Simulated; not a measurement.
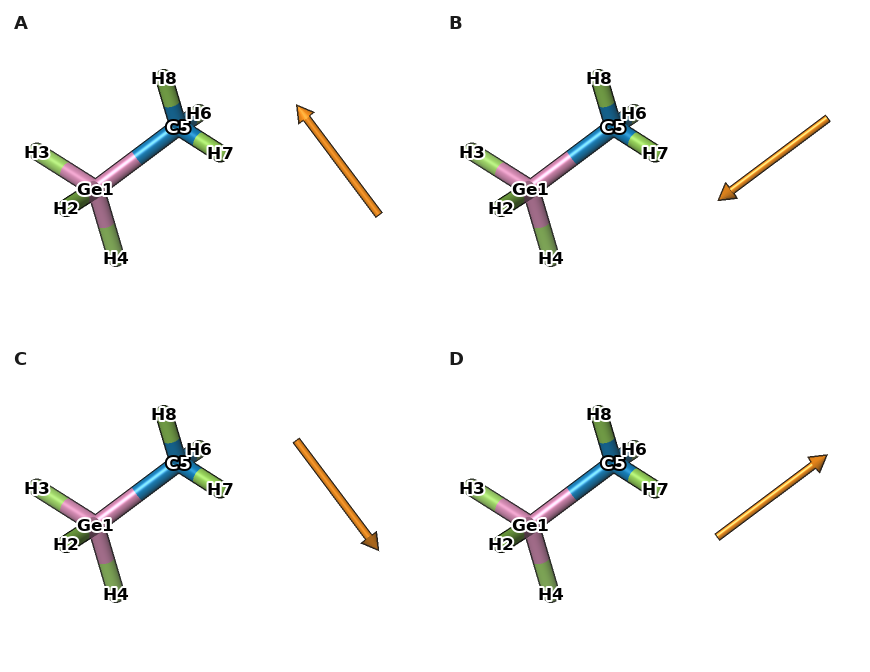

The same molecule four times, each with an arrow. Computed geometry: PBE0-D4/def2-TZVP optimisation. Method: RKS PBE0-D4/def2-TZVP.

Which arrow points along the dipole moment, from the negative to the positive end?

D. The dipole moment is 0.73 D; it points from the side of H2, H3, H4 to the side of H6, H7, H8 (the outermost atoms at the two ends).

The PBE0-D4/def2-TZVP relaxation behind this (8 atoms in its input) took 12 s of wall time on 4 threads of Intel Xeon at 2.5 GHz. The host was shared with other jobs. The program was a development build.
